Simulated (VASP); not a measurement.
CdSe: geometry relaxation (part 1 of 2)

- system: CdSe (2 atoms in the cell)
- method: DFT, plane waves, PAW, settings varied from a PBEsol run (VASP 6.6.1)

The structure was built on a prototype by a generator. The geometry comes from this level: PBE.

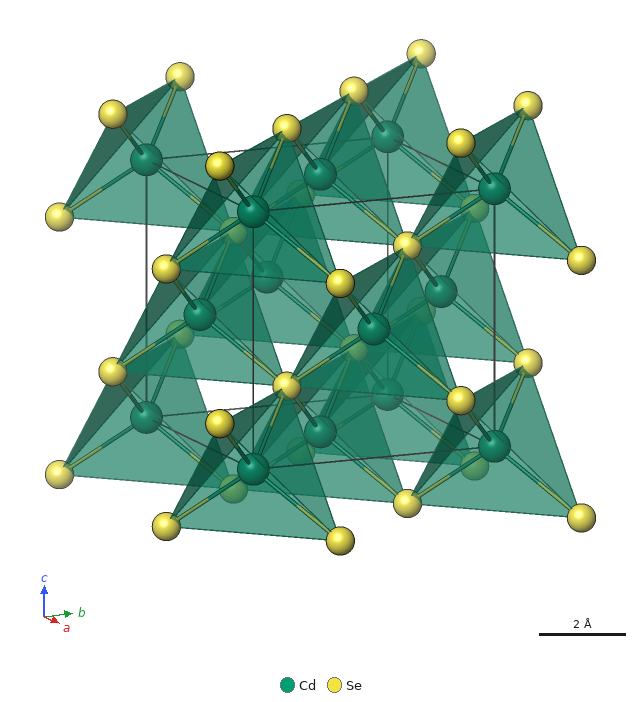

**Figure 1.** The structure as given in the input (polyhedral view of the cell 4 times as large as that of the calculation, set on its symmetry axes, seen slightly off an axis; polyhedra are completed across the faces of the cell).

**INCAR**
```
ENCUT = 600.000000
SIGMA = 0.020000
EDIFF = 1.00e-07
EDIFFG = -5.00e-03
GGA = PS
PREC = Accurate
IBRION = 2
ISIF = 3
ISMEAR = -1
NBANDS = 16
NSW = 40
LASPH = .TRUE.
LCHARG = .FALSE.
LWAVE = .FALSE.
LREAL = .FALSE.
PSTRESS = 300
NELM = 65
```

**KPOINTS**
```
KPOINTS created by Atomic Simulation Environment
0
Gamma
6 6 6
0 0 0
```

**POSCAR**
```
Cd Se
 1.0000000000000000
    -0.0000000000000000    3.0982259976546396    3.0982259976546396
     3.0982259976546396   -0.0000000000000000    3.0982259976546396
     3.0982259976546396    3.0982259976546396    0.0000000000000000
 Cd  Se
   1   1
Cartesian
  0.0000000000000000  0.0000000000000000 -0.0000000000000000
  1.5491129988273198  1.5491129988273198  1.5491129988273198
```

Command:
```bash
mpirun -np 1 vasp_std
```

**OSZICAR**
```
N       E                     dE             d eps       ncg     rms          rms(c)
DAV:   1     0.115682784928E+03    0.11568E+03   -0.93139E+03   512   0.112E+03
DAV:   2    -0.205740169953E+01   -0.11774E+03   -0.11068E+03   624   0.260E+02
DAV:   3    -0.652010541806E+01   -0.44627E+01   -0.44538E+01   640   0.525E+01
DAV:   4    -0.653971345844E+01   -0.19608E-01   -0.19607E-01   624   0.343E+00
DAV:   5    -0.653983617565E+01   -0.12272E-03   -0.12272E-03   648   0.239E-01    0.525E+00
DAV:   6    -0.617487707705E+01    0.36496E+00   -0.58595E-01   736   0.943E+00    0.434E+00
DAV:   7    -0.615290367635E+01    0.21973E-01   -0.12212E-01   600   0.238E+00    0.201E+00
DAV:   8    -0.615149683651E+01    0.14068E-02   -0.11934E-02   576   0.131E+00    0.210E-01
DAV:   9    -0.615142951104E+01    0.67325E-04   -0.13399E-03   608   0.470E-01    0.447E-02
DAV:  10    -0.615145386244E+01   -0.24351E-04   -0.14505E-04   656   0.153E-01    0.397E-02
DAV:  11    -0.615148299917E+01   -0.29137E-04   -0.50857E-05   608   0.510E-02    0.179E-02
DAV:  12    -0.615148249564E+01    0.50353E-06   -0.15421E-06   624   0.145E-02    0.942E-03
DAV:  13    -0.615148273506E+01   -0.23942E-06   -0.12464E-06   640   0.645E-03    0.351E-03
DAV:  14    -0.615148274474E+01   -0.96727E-08   -0.52441E-08   488   0.187E-03
   1 F= 0.49858181E+01 E0= 0.49858184E+01  d E =0.498582E+01
       N       E                     dE             d eps       ncg     rms          rms(c)
DAV:   1    -0.200973545480E+03   -0.19482E+03   -0.23223E+03   584   0.458E+02    0.280E+02
DAV:   2    -0.251850553333E+01    0.19846E+03   -0.44424E+02   528   0.245E+02    0.835E+01
DAV:   3     0.963193571460E+01    0.12150E+02   -0.50673E+01   560   0.712E+01    0.376E+01
DAV:   4     0.159852169169E+02    0.63533E+01   -0.11805E+01   632   0.353E+01    0.139E+01
DAV:   5     0.159071014269E+02   -0.78115E-01   -0.72762E-01   624   0.976E+00    0.898E+00
DAV:   6     0.158848200597E+02   -0.22281E-01   -0.32788E-01   616   0.394E+00    0.114E+00
DAV:   7     0.158827670305E+02   -0.20530E-02   -0.18591E-02   584   0.224E+00    0.450E-01
DAV:   8     0.158821123471E+02   -0.65468E-03   -0.23237E-03   624   0.465E-01    0.119E-01
DAV:   9     0.158821622486E+02    0.49901E-04   -0.21596E-04   616   0.278E-01    0.636E-02
DAV:  10     0.158821607308E+02   -0.15177E-05   -0.13989E-05   624   0.345E-02    0.282E-02
DAV:  11     0.158821607253E+02   -0.55770E-08   -0.16475E-06   608   0.157E-02    0.506E-03
DAV:  12     0.158821607153E+02   -0.99344E-08   -0.31296E-07   624   0.112E-02
   2 F= 0.19876151E+02 E0= 0.19876407E+02  d E =0.148903E+02
       N       E                     dE             d eps       ncg     rms          rms(c)
DAV:   1    -0.685470473012E+02   -0.84429E+02   -0.14741E+03   512   0.513E+02    0.223E+02
DAV:   2    -0.203637764992E+02    0.48183E+02   -0.17818E+02   560   0.137E+02    0.114E+02
DAV:   3    -0.119080283568E+02    0.84557E+01   -0.47905E+00   608   0.297E+01    0.965E+01
DAV:   4    -0.573497807671E+01    0.61731E+01   -0.10534E+01   632   0.437E+01    0.217E+01
DAV:   5    -0.566576651378E+01    0.69212E-01   -0.12005E+00   528   0.156E+01    0.110E+01
DAV:   6    -0.562038395703E+01    0.45383E-01   -0.58706E-02   664   0.391E+00    0.274E+00
DAV:   7    -0.562204950270E+01   -0.16655E-02   -0.13407E-02   544   0.113E+00    0.517E-01
DAV:   8    -0.562180324171E+01    0.24626E-03   -0.27362E-03   648   0.749E-01    0.774E-02
DAV:   9    -0.562185162425E+01   -0.48383E-04   -0.23181E-04   568   0.158E-01    0.305E-02
DAV:  10    -0.562185047769E+01    0.11466E-05   -0.12757E-05   624   0.472E-02    0.326E-02
DAV:  11    -0.562184910584E+01    0.13719E-05   -0.11703E-05   584   0.418E-02    0.307E-03
DAV:  12    -0.562184919051E+01   -0.84670E-07   -0.29702E-07   592   0.730E-03
   3 F= 0.28690481E+01 E0= 0.28690481E+01  d E =-.211677E+01
       N       E                     dE             d eps       ncg     rms          rms(c)
DAV:   1    -0.559862601683E+01    0.23223E-01   -0.27230E+00   568   0.209E+01    0.268E+00
DAV:   2    -0.545383478847E+01    0.14479E+00   -0.30982E-01   576   0.950E+00    0.108E+00
DAV:   3    -0.544046966900E+01    0.13365E-01   -0.26704E-02   656   0.179E+00    0.852E-01
DAV:   4    -0.543881949386E+01    0.16502E-02   -0.37215E-03   608   0.538E-01    0.118E-01
DAV:   5    -0.543876727556E+01    0.52218E-04   -0.33827E-04   616   0.303E-01    0.954E-02
DAV:   6    -0.543877545509E+01   -0.81795E-05   -0.82469E-05   576   0.102E-01    0.164E-02
DAV:   7    -0.543877526792E+01    0.18717E-06   -0.23096E-06   648   0.180E-02    0.747E-03
DAV:   8    -0.543877568379E+01   -0.41587E-06   -0.51707E-07   584   0.909E-03    0.759E-04
DAV:   9    -0.543877570416E+01   -0.20370E-07   -0.51028E-08   328   0.227E-03
   4 F= 0.27974110E+01 E0= 0.27974110E+01  d E =-.218841E+01
       N       E                     dE             d eps       ncg     rms          rms(c)
DAV:   1    -0.542708886756E+01    0.11687E-01   -0.46774E+00   560   0.277E+01    0.350E+00
DAV:   2    -0.517321922278E+01    0.25387E+00   -0.54016E-01   584   0.130E+01    0.143E+00
DAV:   3    -0.515046940694E+01    0.22750E-01   -0.44997E-02   648   0.232E+00    0.111E+00
DAV:   4    -0.514757139803E+01    0.28980E-02   -0.66952E-03   616   0.725E-01    0.157E-01
DAV:   5    -0.514748605596E+01    0.85342E-04   -0.55402E-04   640   0.389E-01    0.138E-01
DAV:   6    -0.514749906000E+01   -0.13004E-04   -0.13928E-04   560   0.126E-01    0.209E-02
DAV:   7    -0.514749879099E+01    0.26901E-06   -0.60974E-06   664   0.336E-02    0.103E-02
DAV:   8    -0.514749913542E+01   -0.34442E-06   -0.10726E-06   608   0.154E-02    0.665E-04
DAV:   9    -0.514749915682E+01   -0.21407E-07   -0.10137E-07   392   0.267E-03
   5 F= 0.27642600E+01 E0= 0.27642600E+01  d E =-.222156E+01
       N       E                     dE             d eps       ncg     rms          rms(c)
DAV:   1    -0.521315062602E+01   -0.65651E-01   -0.15166E-01   552   0.511E+00    0.662E-01
DAV:   2    -0.520525380236E+01    0.78968E-02   -0.16407E-02   560   0.217E+00    0.297E-01
DAV:   3    -0.520445518860E+01    0.79861E-03   -0.14367E-03   664   0.456E-01    0.237E-01
DAV:   4    -0.520433232571E+01    0.12286E-03   -0.22215E-04   600   0.126E-01    0.307E-02
DAV:   5    -0.520432736764E+01    0.49581E-05   -0.26414E-05   608   0.903E-02    0.158E-02
DAV:   6    -0.520432665733E+01    0.71031E-06   -0.63118E-06   616   0.347E-02    0.429E-03
DAV:   7    -0.520432671786E+01   -0.60531E-07   -0.18599E-07   528   0.312E-03
   6 F= 0.27648837E+01 E0= 0.27648837E+01  d E =-.222093E+01
       N       E                     dE             d eps       ncg     rms          rms(c)
DAV:   1    -0.520174867658E+01    0.25780E-02   -0.32313E-04   552   0.235E-01    0.305E-02
DAV:   2    -0.520173110903E+01    0.17568E-04   -0.35822E-05   560   0.102E-01    0.135E-02
DAV:   3    -0.520172963476E+01    0.14743E-05   -0.31071E-06   664   0.210E-02    0.107E-02
DAV:   4    -0.520172984599E+01   -0.21123E-06   -0.48003E-07   600   0.591E-03    0.138E-03
DAV:   5    -0.520172989629E+01   -0.50297E-07   -0.51523E-08   264   0.410E-03
   7 F= 0.27648017E+01 E0= 0.27648017E+01  d E =-.820142E-04
       N       E                     dE             d eps       ncg     rms          rms(c)
DAV:   1    -0.519408321071E+01    0.76466E-02   -0.29580E-03   552   0.711E-01    0.913E-02
DAV:   2    -0.519392725025E+01    0.15596E-03   -0.32202E-04   560   0.306E-01    0.403E-02
DAV:   3    -0.519391264463E+01    0.14606E-04   -0.28086E-05   664   0.630E-02    0.321E-02
DAV:   4    -0.519391186702E+01    0.77761E-06   -0.43465E-06   608   0.179E-02    0.409E-03
DAV:   5    -0.519391196725E+01   -0.10023E-06   -0.50183E-07   560   0.124E-02    0.250E-03
DAV:   6    -0.519391204708E+01   -0.79832E-07   -0.11636E-07   264   0.467E-03
   8 F= 0.27645867E+01 E0= 0.27645867E+01  d E =-.297070E-03
       N       E                     dE             d eps       ncg     rms          rms(c)
DAV:   1    -0.519379419947E+01    0.11777E-03   -0.60090E-07   472   0.103E-02    0.117E-03
DAV:   2    -0.519379415783E+01    0.41641E-07   -0.62221E-08   256   0.431E-03
   9 F= 0.27645838E+01 E0= 0.27645838E+01  d E =-.284450E-05
       N       E                     dE             d eps       ncg     rms          rms(c)
DAV:   1    -0.519344086209E+01    0.35334E-03   -0.57046E-06   584   0.313E-02    0.395E-03
DAV:   2    -0.519344049447E+01    0.36761E-06   -0.65215E-07   512   0.137E-02    0.209E-03
DAV:   3    -0.519344049844E+01   -0.39652E-08   -0.58323E-08   256   0.288E-03
  10 F= 0.27645753E+01 E0= 0.27645753E+01  d E =-.113791E-04
       N       E                     dE             d eps       ncg     rms          rms(c)
DAV:   1    -0.519273440022E+01    0.70609E-03   -0.24090E-05   552   0.647E-02    0.826E-03
DAV:   2    -0.519273301654E+01    0.13837E-05   -0.26531E-06   560   0.279E-02    0.366E-03
DAV:   3    -0.519273295605E+01    0.60495E-07   -0.22832E-07   368   0.578E-03
  11 F= 0.27645585E+01 E0= 0.27645585E+01  d E =-.281916E-04
       N       E                     dE             d eps       ncg     rms          rms(c)
DAV:   1    -0.519132258518E+01    0.14104E-02   -0.96217E-05   552   0.129E-01    0.165E-02
DAV:   2    -0.519131725859E+01    0.53266E-05   -0.10592E-05   560   0.557E-02    0.738E-03
DAV:   3    -0.519131688869E+01    0.36989E-06   -0.92153E-07   656   0.115E-02    0.590E-03
DAV:   4    -0.519131706966E+01   -0.18096E-06   -0.14577E-07   384   0.335E-03    0.670E-04
DAV:   5    -0.519131709515E+01   -0.25489E-07   -0.20882E-08   256   0.239E-03
  12 F= 0.27645258E+01 E0= 0.27645258E+01  d E =-.609087E-04
       N       E                     dE             d eps       ncg     rms          rms(c)
DAV:   1    -0.518850321441E+01    0.28139E-02   -0.38596E-04   552   0.257E-01    0.330E-02
DAV:   2    -0.518848264713E+01    0.20567E-04   -0.41877E-05   560   0.110E-01    0.146E-02
DAV:   3    -0.518848090063E+01    0.17465E-05   -0.36486E-06   664   0.228E-02    0.116E-02
DAV:   4    -0.518848110798E+01   -0.20735E-06   -0.56688E-07   616   0.644E-03    0.149E-03
DAV:   5    -0.518848116064E+01   -0.52660E-07   -0.61196E-08   264   0.447E-03
  13 F= 0.27644651E+01 E0= 0.27644651E+01  d E =-.121603E-03
       N       E                     dE             d eps       ncg     rms          rms(c)
DAV:   1    -0.518288236685E+01    0.55987E-02   -0.15439E-03   552   0.514E-01    0.660E-02
DAV:   2    -0.518280083037E+01    0.81536E-04   -0.16769E-04   560   0.221E-01    0.292E-02
DAV:   3    -0.518279334951E+01    0.74809E-05   -0.14633E-05   656   0.455E-02    0.232E-02
DAV:   4    -0.518279321378E+01    0.13573E-06   -0.22739E-06   616   0.129E-02    0.296E-03
DAV:   5    -0.518279330004E+01   -0.86260E-07   -0.26192E-07   504   0.896E-03
  14 F= 0.27643618E+01 E0= 0.27643618E+01  d E =-.224890E-03
       N       E                     dE             d eps       ncg     rms          rms(c)
DAV:   1    -0.517171103566E+01    0.11082E-01   -0.61749E-03   552   0.103E+00    0.132E-01
DAV:   2    -0.517138619466E+01    0.32484E-03   -0.67151E-04   560   0.443E-01    0.584E-02
DAV:   3    -0.517135531487E+01    0.30880E-04   -0.58509E-05   656   0.910E-02    0.463E-02
DAV:   4    -0.517135284155E+01    0.24733E-05   -0.91206E-06   608   0.259E-02    0.589E-03
DAV:   5    -0.517135294015E+01   -0.98607E-07   -0.10515E-06   608   0.179E-02    0.364E-03
DAV:   6    -0.517135305620E+01   -0.11605E-06   -0.24710E-07   488   0.675E-03    0.848E-04
DAV:   7    -0.517135304825E+01    0.79563E-08   -0.70856E-09   256   0.572E-04
  15 F= 0.27642282E+01 E0= 0.27642282E+01  d E =-.358498E-03
       N       E                     dE             d eps       ncg     rms          rms(c)
DAV:   1    -0.514965198735E+01    0.21701E-01   -0.24607E-02   552   0.205E+00    0.263E-01
DAV:   2    -0.514835314229E+01    0.12988E-02   -0.26956E-03   560   0.890E-01    0.117E-01
DAV:   3    -0.514822785388E+01    0.12529E-03   -0.23349E-04   656   0.182E-01    0.925E-02
DAV:   4    -0.514821403916E+01    0.13815E-04   -0.36546E-05   608   0.520E-02    0.116E-02
DAV:   5    -0.514821393231E+01    0.10686E-06   -0.41838E-06   608   0.357E-02    0.745E-03
DAV:   6    -0.514821416731E+01   -0.23501E-06   -0.98169E-07   600   0.134E-02    0.167E-03
DAV:   7    -0.514821415493E+01    0.12381E-07   -0.28125E-08   272   0.109E-03
  16 F= 0.27642531E+01 E0= 0.27642531E+01  d E =-.333604E-03
       N       E                     dE             d eps       ncg     rms          rms(c)
DAV:   1    -0.516201467097E+01   -0.13801E-01   -0.81075E-03   552   0.118E+00    0.152E-01
DAV:   2    -0.516159098441E+01    0.42369E-03   -0.88398E-04   560   0.507E-01    0.679E-02
DAV:   3    -0.516154760242E+01    0.43382E-04   -0.76892E-05   656   0.105E-01    0.539E-02
DAV:   4    -0.516153942102E+01    0.81814E-05   -0.12023E-05   616   0.296E-02    0.684E-03
DAV:   5    -0.516153894395E+01    0.47707E-06   -0.14079E-06   616   0.208E-02    0.401E-03
DAV:   6    -0.516153880712E+01    0.13683E-06   -0.33175E-07   544   0.791E-03    0.977E-04
DAV:   7    -0.516153881595E+01   -0.88291E-08   -0.97421E-09   256   0.675E-04
  17 F= 0.27641911E+01 E0= 0.27641911E+01  d E =-.395560E-03
```

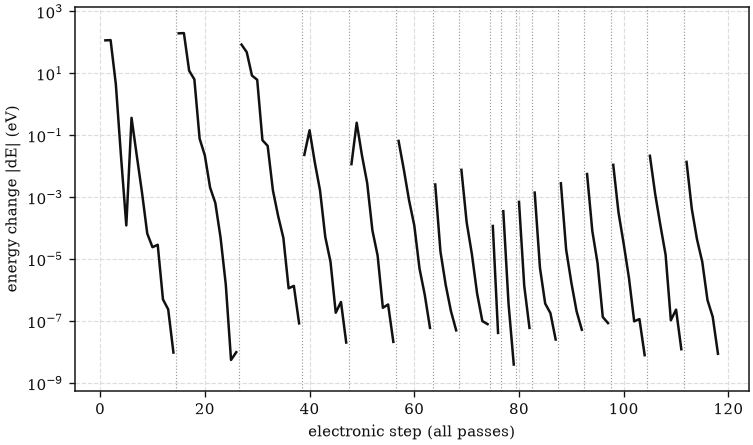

**Figure 2.** Convergence of the self-consistent field: energy change |dE| against the electronic step. Each stretch between dotted lines is the SCF of one geometry step of a relaxation. The 17 ionic steps take 2 to 14 electronic steps each. The density is held fixed in the first few steps, and dE rises again when its update begins.

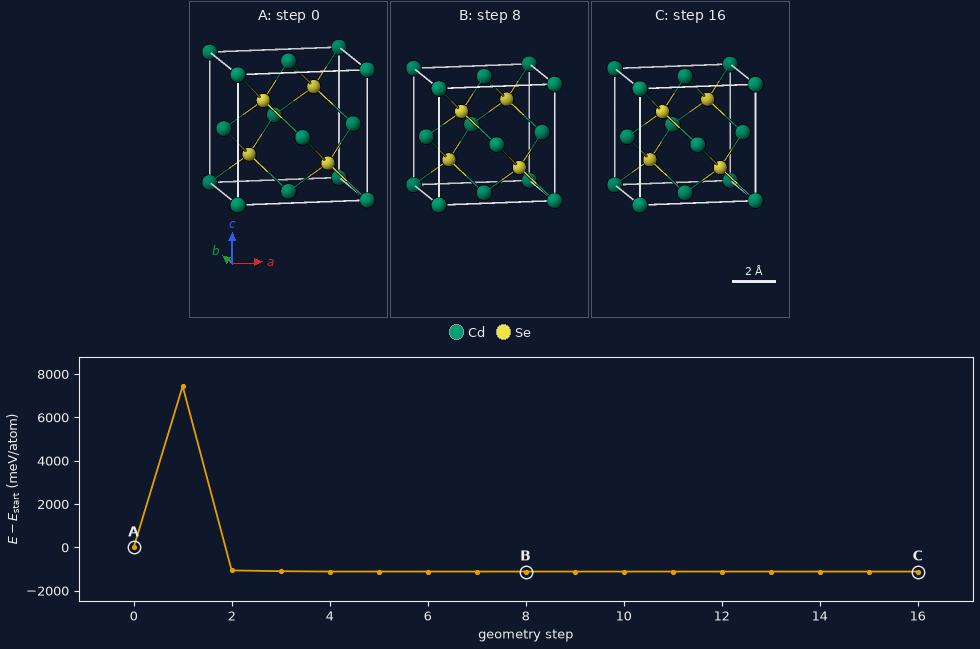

**Figure 3.** Frames of the relaxation (ball-and-stick view of the cell 4 times as large as that of the calculation, set on its symmetry axes, seen slightly off an axis) above the curves, on which the letters mark them (steps are counted from 0).

Time and hardware: the VASP run behind this (2 atoms in its input) needed 3.8 min of wall time on one MPI rank of Intel Xeon Platinum 8488C. The host was shared, so the time is rough.
